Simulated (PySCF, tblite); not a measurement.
# C4H5BF4S: geometry, infrared bands and NMR shifts

Aim: predict the infrared bands and NMR shifts of C4H5BF4S (`C=C(F)BCSC(F)(F)F`).

Computed with tblite 0.8.0 and PySCF 2.14.0, with density-fitted response routines of our own, on a single molecule in the gas phase. Atoms count from 0, in the outputs and in this text.

**1. Starting geometry**

15 atoms, charge 0, multiplicity 1; geometry from: force field or distance geometry start.

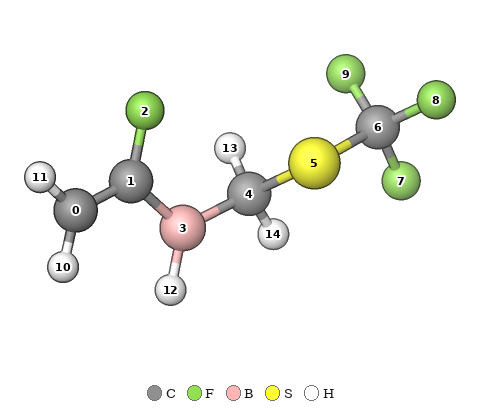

As it starts; carbon grey, fluorine green, boron pink, sulfur yellow, hydrogen white, atoms numbered.

**2. Relaxing the molecule with GFN2-xTB**

Job settings and geometry (Å):

```
{"job": {"kind": "relax", "xc": "GFN2-xTB", "basis": "xTB"}, "charge": 0, "multiplicity": 1}
C     -3.250600    -0.225300     0.580500
C     -2.024200     0.165200     0.258600
F     -1.720000     1.482200     0.187100
B     -0.890300    -0.888500    -0.015500
C      0.578200    -0.437800    -0.396500
S      1.356500     0.399700     1.013700
C      2.935200     0.775500     0.166800
F      3.551500    -0.394200    -0.233100
F      3.775900     1.428700     1.051300
F      2.701600     1.582400    -0.921000
H     -3.528100    -1.275100     0.655100
H     -4.030300     0.518900     0.768900
H     -1.149300    -2.049100     0.028000
H      0.523300     0.250000    -1.276200
H      1.166300    -1.324700    -0.681000
```

Launch:

```console
$ OMP_NUM_THREADS=1 python probes_run.py task.json out
```

This one command runs all jobs of the session in turn.

Output:

```text
step      E/eV     max force
  0    -937.71472    2.027
  1    -937.88722    0.991
  2    -937.94839    0.781
  3    -937.96572    0.313
  4    -937.97476    0.191
  5    -937.97843    0.203
  6    -937.98208    0.169
  7    -937.98438    0.164
  8    -937.98638    0.188
  9    -937.98790    0.132
 10    -937.98891    0.082
 11    -937.98947    0.065
 12    -937.98995    0.085
 13    -937.99058    0.097
 14    -937.99130    0.075
 15    -937.99197    0.070
 16    -937.99256    0.073
 17    -937.99321    0.079
 18    -937.99390    0.083
 19    -937.99451    0.073
 20    -937.99491    0.057
 21    -937.99516    0.038
 22    -937.99534    0.040
 23    -937.99546    0.036
 24    -937.99555    0.035
 25    -937.99564    0.035
 26    -937.99577    0.040
 27    -937.99592    0.037
 28    -937.99606    0.032
 29    -937.99619    0.028
 30    -937.99630    0.025
 31    -937.99641    0.026
 32    -937.99652    0.026
 33    -937.99665    0.029
 34    -937.99680    0.043
 35    -937.99694    0.039
 36    -937.99705    0.024
 37    -937.99713    0.022
 38    -937.99721    0.027
 39    -937.99730    0.032
 40    -937.99740    0.033
 41    -937.99751    0.032
 42    -937.99765    0.036
 43    -937.99783    0.045
 44    -937.99808    0.051
 45    -937.99833    0.043
 46    -937.99850    0.031
 47    -937.99861    0.031
 48    -937.99872    0.038
 49    -937.99886    0.039
 50    -937.99900    0.025
 51    -937.99909    0.019
 52    -937.99916    0.020
 53    -937.99923    0.022
 54    -937.99932    0.030
 55    -937.99942    0.026
 56    -937.99950    0.021
 57    -937.99960    0.022
 58    -937.99971    0.026
 59    -937.99985    0.032
 60    -937.99996    0.028
 61    -938.00003    0.021
 62    -938.00009    0.018
 63    -938.00014    0.019
 64    -938.00019    0.018
 65    -938.00024    0.017
 66    -938.00029    0.019
 67    -938.00036    0.025
 68    -938.00047    0.026
 69    -938.00057    0.026
 70    -938.00065    0.017
 71    -938.00072    0.018
 72    -938.00079    0.024
 73    -938.00086    0.024
 74    -938.00096    0.024
 75    -938.00106    0.021
 76    -938.00114    0.018
 77    -938.00121    0.020
 78    -938.00129    0.020
 79    -938.00138    0.020
 80    -938.00151    0.027
 81    -938.00168    0.041
 82    -938.00189    0.046
 83    -938.00209    0.053
 84    -938.00224    0.052
 85    -938.00245    0.043
 86    -938.00261    0.034
 87    -938.00276    0.025
 88    -938.00284    0.014
 89    -938.00289    0.017
 90    -938.00291    0.014
 91    -938.00296    0.013
 92    -938.00300    0.014
 93    -938.00306    0.018
 94    -938.00312    0.018
 95    -938.00319    0.024
 96    -938.00326    0.028
 97    -938.00338    0.041
 98    -938.00350    0.028
 99    -938.00370    0.024
100    -938.00377    0.024
101    -938.00390    0.022
102    -938.00406    0.020
103    -938.00411    0.020
104    -938.00415    0.017
105    -938.00419    0.017
106    -938.00423    0.016
107    -938.00428    0.017
108    -938.00432    0.021
109    -938.00438    0.020
110    -938.00446    0.022
111    -938.00456    0.027
112    -938.00472    0.032
113    -938.00497    0.046
114    -938.00539    0.064
115    -938.00604    0.075
116    -938.00630    0.166
117    -938.00740    0.115
118    -938.00835    0.081
119    -938.00973    0.140
120    -938.01085    0.064
121    -938.01202    0.109
122    -938.01017    0.237
123    -938.01351    0.067
124    -938.01428    0.052
125    -938.01563    0.108
126    -938.01665    0.170
127    -938.01902    0.142
128    -938.02174    0.204
129    -938.02677    0.183
130    -938.00226    0.788
131    -938.02618    0.357
132    -938.00952    0.609
133    -938.03371    0.166
134    -938.03633    0.191
135    -938.04048    0.256
136    -938.04433    0.180
137    -938.04798    0.199
138    -938.05447    0.185
139    -938.05702    0.249
140    -938.06108    0.223
141    -938.06527    0.192
142    -938.04647    0.591
143    -938.06895    0.230
144    -938.06567    0.483
145    -938.07506    0.101
146    -938.07582    0.174
147    -938.07832    0.087
148    -938.07944    0.091
149    -938.08060    0.081
150    -938.08122    0.111
151    -938.08180    0.054
152    -938.08227    0.070
153    -938.08284    0.065
154    -938.08316    0.057
155    -938.08367    0.048
156    -938.08405    0.059
157    -938.08452    0.054
158    -938.08509    0.048
159    -938.08547    0.056
160    -938.08591    0.071
161    -938.08620    0.050
162    -938.08634    0.055
163    -938.08664    0.039
164    -938.08684    0.025
165    -938.08700    0.026
166    -938.08710    0.023
167    -938.08719    0.025
168    -938.08725    0.021
169    -938.08731    0.021
170    -938.08739    0.020
171    -938.08748    0.020
172    -938.08757    0.021
173    -938.08764    0.020
174    -938.08772    0.021
175    -938.08779    0.018
176    -938.08784    0.019
177    -938.08788    0.019
178    -938.08793    0.018
179    -938.08798    0.016
180    -938.08804    0.021
181    -938.08810    0.020
182    -938.08816    0.016
183    -938.08821    0.015
184    -938.08824    0.010
185    -938.08826    0.008
```

Step by step: (not every step is listed)

```csv
step,energy from step 0 (eV),largest force (eV/Å)
0,0.0000,2.0269
1,-0.1725,0.9913
2,-0.2337,0.7814
3,-0.2510,0.3127
4,-0.2600,0.1909
5,-0.2637,0.2034
6,-0.2674,0.1690
7,-0.2697,0.1644
8,-0.2717,0.1884
25,-0.2809,0.0348
42,-0.2829,0.0358
59,-0.2851,0.0317
76,-0.2864,0.0176
93,-0.2883,0.0177
110,-0.2897,0.0221
127,-0.3043,0.1415
144,-0.3509,0.4827
161,-0.3715,0.0501
178,-0.3732,0.0181
180,-0.3733,0.0210
181,-0.3734,0.0203
182,-0.3734,0.0162
183,-0.3735,0.0146
184,-0.3735,0.0104
185,-0.3735,0.0077
```

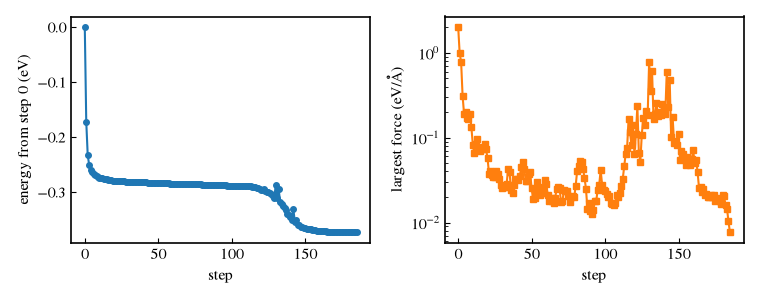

Energy and force, step by step.

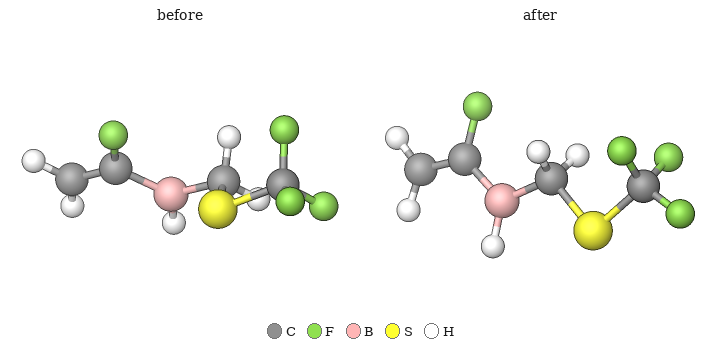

Before and after, at one scale.

Close pairs (by a distance rule), those that changed most:

```csv
bond,before (Å),after (Å),change (Å)
C6–F8,1.384,1.327,-0.057
C6–F7,1.381,1.339,-0.043
C6–F9,1.374,1.338,-0.036
C1–B3,1.572,1.546,-0.026
C4–H13,1.118,1.093,-0.025
B3–H12,1.190,1.165,-0.025
C4–S5,1.815,1.833,+0.018
C0–H11,1.094,1.078,-0.016
```

The end geometry stands in the next job.

**3. Vibrational analysis with GFN2-xTB**

Job settings and geometry (Å):

```
{"job": {"kind": "ir", "xc": "GFN2-xTB", "basis": "xTB"}, "charge": 0, "multiplicity": 1}
C     -3.412718    -0.512878     0.195098
C     -2.173588    -0.116349    -0.101754
F     -2.049549     0.739187    -1.158347
B     -0.872022    -0.523569     0.627184
C      0.475516     0.075060     0.086889
S      1.964446    -0.446200     1.020565
C      3.193184     0.434532     0.003466
F      3.173332     0.027560    -1.271644
F      4.419803     0.238794     0.469694
F      2.972557     1.754368    -0.020733
H     -3.583534    -1.187716     1.012348
H     -4.268168    -0.175370    -0.367312
H     -0.920393    -1.248772     1.538202
H      0.446717     1.167508     0.107527
H      0.630003    -0.218165    -0.954511
```

Output:

```text
mode    cm-1     km/mol
  1      18.7      3.20
  2      35.3      0.00
  3      59.2      0.26
  4      63.9      1.99
  5     103.6      7.00
  6     147.5      6.65
  7     209.5      0.13
  8     287.1      1.87
  9     288.6      1.11
 10     370.7      5.82
 11     394.5      0.28
 12     437.9     22.89
 13     473.7     13.80
 14     487.2      2.34
 15     496.3      9.21
 16     512.3      0.70
 17     676.5     31.52
 18     707.6      2.07
 19     743.3      2.15
 20     781.4     90.46
 21     813.6     48.04
 22     909.4     42.63
 23     923.2     18.13
 24     954.8     25.57
 25    1004.1    277.47
 26    1032.9    326.48
 27    1053.2      4.60
 28    1080.2     45.44
 29    1099.6    331.14
 30    1192.5     19.10
 31    1238.7    112.88
 32    1359.3     18.66
 33    1378.6     47.34
 34    1623.1     50.36
 35    2697.9     52.56
 36    2946.9      0.25
 37    2964.3      6.99
 38    3107.8      1.81
 39    3166.4      6.56
```

Which atoms move in the most intense modes:

```csv
cm⁻¹,km/mol,atoms
781,90.5,"H12 30 %, B3 29 %, C4 15 %"
814,48.0,"B3 34 %, F2 27 %, H12 21 %"
1004,277.5,"C6 65 %, F7 15 %, F9 14 %"
1033,326.5,"C6 63 %, F9 12 %, F7 11 %"
1100,331.1,"C6 70 %, F8 26 %"
1239,112.9,"C1 31 %, B3 24 %, C4 11 %"
1623,50.4,"C1 50 %, C0 43 %"
2698,52.6,H12 92 %
```

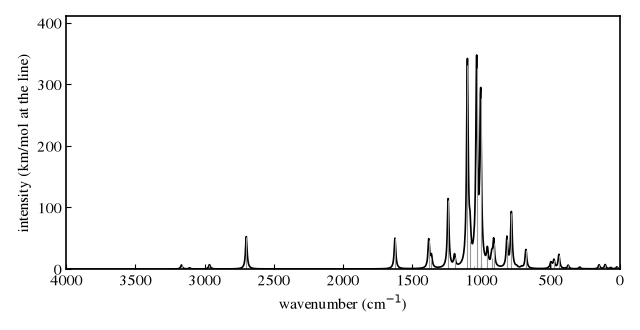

The infrared spectrum from these modes, unscaled. Lines are broadened to a width of 14 cm⁻¹ (Lorentzian).

**4. Shielding tensors: PBE0/pcSseg-1**

Same as in step 3 but for these lines:

```diff
@@ -1,2 +1,2 @@
-{"job": {"kind": "ir", "xc": "GFN2-xTB", "basis": "xTB"}, "charge": 0, "multiplicity": 1}
+{"job": {"kind": "nmr", "xc": "PBE0", "basis": "pcSseg-1"}, "charge": 0, "multiplicity": 1}
 C     -3.412718    -0.512878     0.195098
```

Method: GIAO PBE0/pcSseg-1 NMR shielding, non-relativistic, gas phase.

Output:

```text
coarse grid: 14504 points
cycle   1  E = -976.7626920949  dE =  1.398e+00  |g| = 9.780e-01  |ddm| = 3.487e+00
cycle   2  E = -976.5739330381  dE =  1.888e-01  |g| = 1.498e+00  |ddm| = 1.241e+00
cycle   3  E = -976.9304001807  dE = -3.565e-01  |g| = 5.544e-02  |ddm| = 7.586e-01
cycle   4  E = -976.9309302489  dE = -5.301e-04  |g| = 2.848e-02  |ddm| = 7.348e-02
cycle   5  E = -976.9310852608  dE = -1.550e-04  |g| = 1.214e-02  |ddm| = 2.897e-02
cycle   6  E = -976.9311226890  dE = -3.743e-05  |g| = 3.557e-03  |ddm| = 1.123e-02
cycle   7  E = -976.9311256499  dE = -2.961e-06  |g| = 7.752e-04  |ddm| = 3.161e-03
final grid: 141064 points
cycle   8  E = -977.0153958263  dE = -5.319e-05  |g| = 9.297e-03  |ddm| = 2.668e-02
cycle   9  E = -977.0153844466  dE =  1.138e-05  |g| = 1.225e-02  |ddm| = 1.598e-02
cycle  10  E = -977.0154154393  dE = -3.099e-05  |g| = 1.082e-03  |ddm| = 8.876e-03
cycle  11  E = -977.0154156352  dE = -1.959e-07  |g| = 2.694e-04  |ddm| = 8.693e-04
cycle  12  E = -977.0154156455  dE = -1.037e-08  |g| = 1.000e-04  |ddm| = 2.456e-04
cycle  13  E = -977.0154156478  dE = -2.271e-09  |g| = 2.807e-05  |ddm| = 1.004e-04
cycle  14  E = -977.0154156480  dE = -1.762e-10  |g| = 1.093e-05  |ddm| = 3.088e-05
converged SCF energy = -977.0154156480

GIAO shielding tensors (ppm)
atom      isotropic    diamagn.    paramagn.     s11        s22        s33       span
  0 C       50.550     254.513    -203.964    -59.013     58.081    152.580    211.593
  1 C        0.109     254.159    -254.050   -109.251     36.382     73.197    182.448
  2 F      272.941     477.586    -204.645    149.529    276.230    393.064    243.535
  3 B       30.247     190.034    -159.787    -34.778      8.269    117.249    152.028
  4 C      153.613     258.426    -104.813    147.575    149.933    163.332     15.757
  5 S      404.078    1055.281    -651.203    155.942    318.043    738.248    582.306
  6 C       43.683     248.484    -204.801     28.344     44.413     58.293     29.949
  7 F      231.050     476.204    -245.154    140.466    218.089    334.594    194.128
  8 F      238.779     465.853    -227.074    160.177    228.865    327.295    167.118
  9 F      230.445     476.018    -245.574    140.347    217.996    332.991    192.644
 10 H       25.671      29.320      -3.649     22.499     25.397     29.116      6.617
 11 H       25.182      27.915      -2.733     21.890     24.595     29.060      7.170
 12 H       25.034      30.323      -5.289     19.323     25.795     29.985     10.661
 13 H       28.259      33.249      -4.989     21.633     28.915     34.229     12.596
 14 H       28.333      33.461      -5.128     21.714     29.115     34.170     12.455
```

Wall time 90 s (1 thread of Arm Neoverse N1, shared host); peak memory 0.96 GiB.

Shifts follow as δ = σ(reference) − σ, with reference shieldings (ppm) from runs at the same level and on the same kind of geometry: 1H TMS 31.72, 13C TMS 186.9, 19F CFCl3 170.9, 11B BF3·OEt2 100.1, 33S CS2 504. The references are single molecules in the gas phase, so shifts against H2O, NH3, PH3, H3PO4 or CFCl3 are not on the usual liquid scales and can be off by tens of ppm. Atoms listed in one row are averaged.

```csv
atoms,environment,σ (ppm),δ (ppm),δ scaled to CDCl3
C1,fully substituted alkene carbon,0.1,186.8,180.4
C6,CF3 carbon,43.7,143.2,133.5
C0,terminal =CH2 carbon,50.5,136.4,131.2
C4,sp3 CH2 bonded to B and S,153.6,33.3,26.2
H12,hydrogen on a boron bonded to 2 C,25.03,6.68,–
H11,hydrogen on a terminal =CH2 carbon,25.18,6.54,6.27
H10,hydrogen on a terminal =CH2 carbon,25.67,6.05,5.81
"H13, H14",hydrogen on an sp3 CH2 bonded to B and S,28.30,3.42,3.33
"F7, F8, F9",fluorine of an SCF3 group,233.4,-62.5,–
F2,vinylic fluorine,272.9,-102.0,–
B3,"boron bonded to 2 C, H",30.2,69.8,–
S5,sulfide sulfur,404,100,–
```

The scaled column applies a straight-line fit of computed shieldings to shifts measured in CDCl3, with any fitted terms for Cl, Br or S neighbours, and one for carbons that bear F (root-mean-square error 0.16 ppm for H, 1.9 ppm for C).

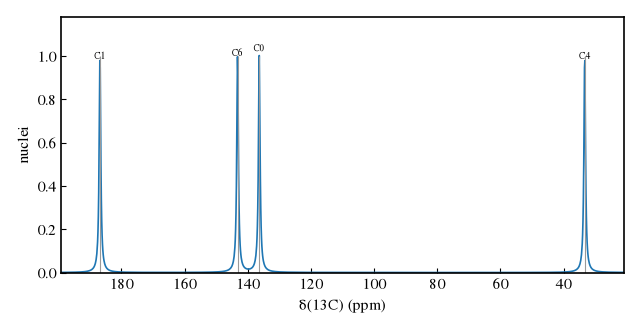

13C lines at the computed shifts, without couplings. Lines are broadened to a width of 0.61 ppm (Lorentzian).

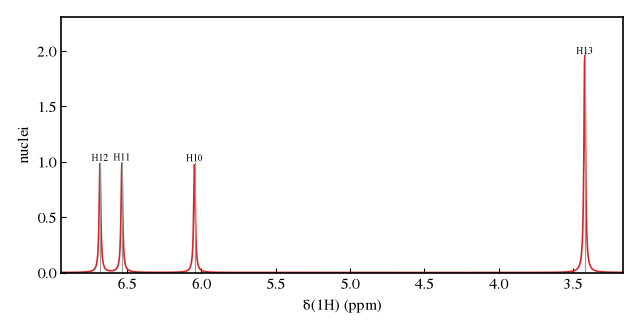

1H lines at the computed shifts, without couplings. Lines are broadened to a width of 0.01 ppm (Lorentzian).

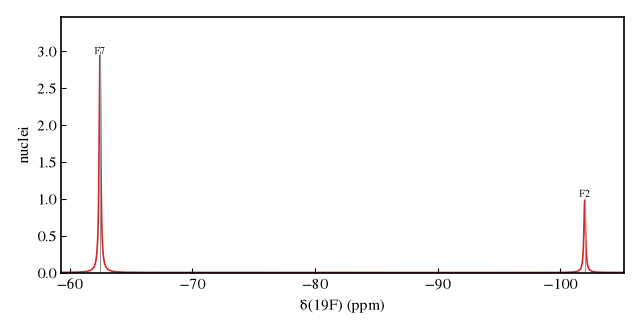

19F lines at the computed shifts, without couplings. Lines are broadened to a width of 0.16 ppm (Lorentzian).

Charges from the same density, by scheme (e):

```csv
atoms,Mulliken,IAO,Hirshfeld,ESP fit
C0,-0.15,-0.28,-0.07,-0.45
C1,0.02,0.17,0.02,0.13
F2,-0.30,-0.29,-0.09,-0.20
B3,0.39,0.15,0.16,0.34
C4,-0.62,-0.49,-0.15,-0.32
S5,0.03,0.10,-0.02,-0.17
C6,0.68,0.70,0.24,0.33
"F7, F8, F9",-0.25,-0.27,-0.09,-0.11
```

Mulliken charges:

C0 -0.15; C1 0.02; F2 -0.30; B3 0.39; C4 -0.62; S5 0.03; C6 0.68; F7 -0.26; F8 -0.24; F9 -0.26; H10 0.15; H11 0.14; H12 0.04; H13 0.20; H14 0.20

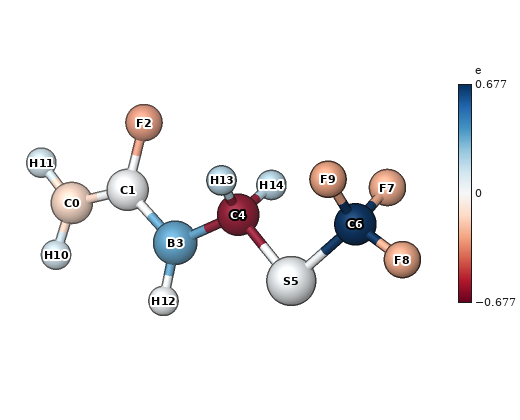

Mulliken charges, as colours on the atoms.

Mayer bond orders: C0–C1 1.85, C1–F2 0.86, C1–B3 1.01, B3–C4 0.95, C4–S5 0.98, S5–C6 1.02, C6–F7 0.99, C6–F8 1.03, C6–F9 0.99.

Orbitals, density, ELF and potential are computed afterwards from the orbital file.

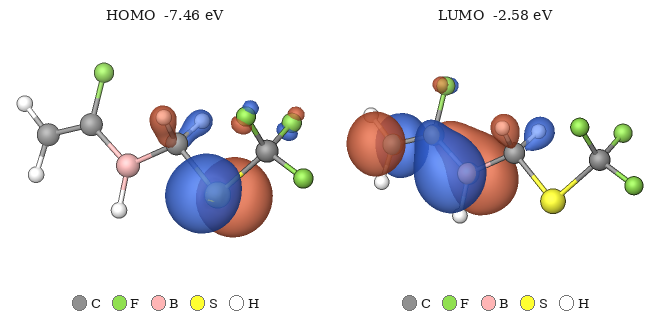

PBE0/pcSseg-1 orbitals near the gap, drawn at the value that encloses 70 % of each; the two colours are the two signs.

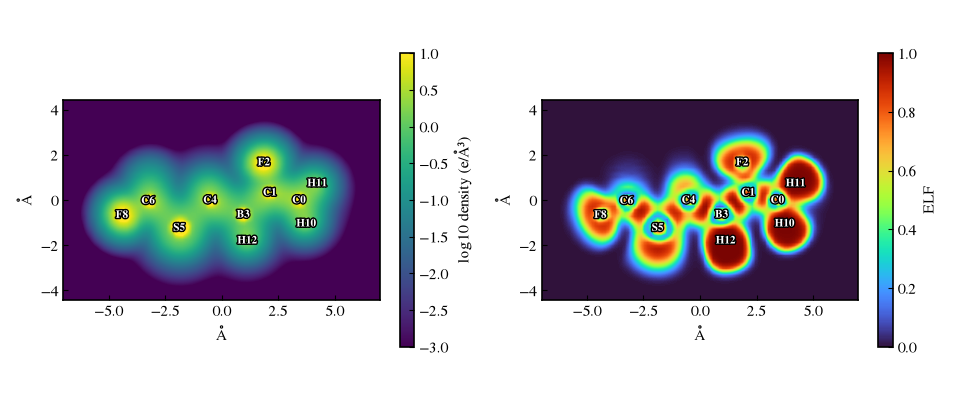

Density (left) and ELF (right) in a plane through or near 11 of the atoms.

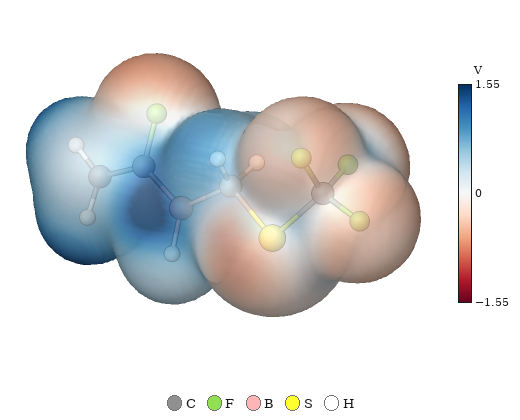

Electrostatic potential on the surface of density 0.002 e/bohr³; red is low, blue high. It runs from -0.64 V near S5 to 1.55 V near B3.

**5. Results**

| quantity | value |
| --- | --- |
| strongest single infrared mode (GFN2-xTB) | 1100 cm⁻¹, 331 km/mol |
| zero-point energy (GFN2-xTB) | 54.1 kcal/mol |
| 13C shifts against TMS (PBE0/pcSseg-1) | 186.8, 143.2, 136.4, 33.3 ppm |
| 1H shifts against TMS (PBE0/pcSseg-1, means over atoms taken as alike) | 6.68, 6.54, 6.05, 3.42 ppm |
| 19F shifts against CFCl3 (PBE0/pcSseg-1, means over atoms taken as alike) | -62.5, -102.0 ppm |
| 11B shifts against BF3·OEt2 (PBE0/pcSseg-1) | 69.8 ppm |
| 33S shifts against CS2 (PBE0/pcSseg-1) | 100 ppm |
| surface potential, least and greatest | -0.64 V and 1.55 V |

The optimisation took 185 steps and gained 0.374 eV; among the close pairs (by a distance rule), C6–F8 changed most, from 1.384 to 1.327 Å. All 39 modes are real, so the xTB geometry is a minimum. The strongest single mode, at 1100 cm⁻¹, moves mainly C6. Unscaled tight-binding wavenumbers are off by several per cent, some by more. Its intensities can rank the bands wrongly. At PBE0/pcSseg-1: The widest tensor belongs to S5: span 582 ppm, with a paramagnetic part of -651 ppm. By nearest atom (PBE0/pcSseg-1), the HOMO sits on S5 81 % and the LUMO on B3 41 %; C0 21 %.
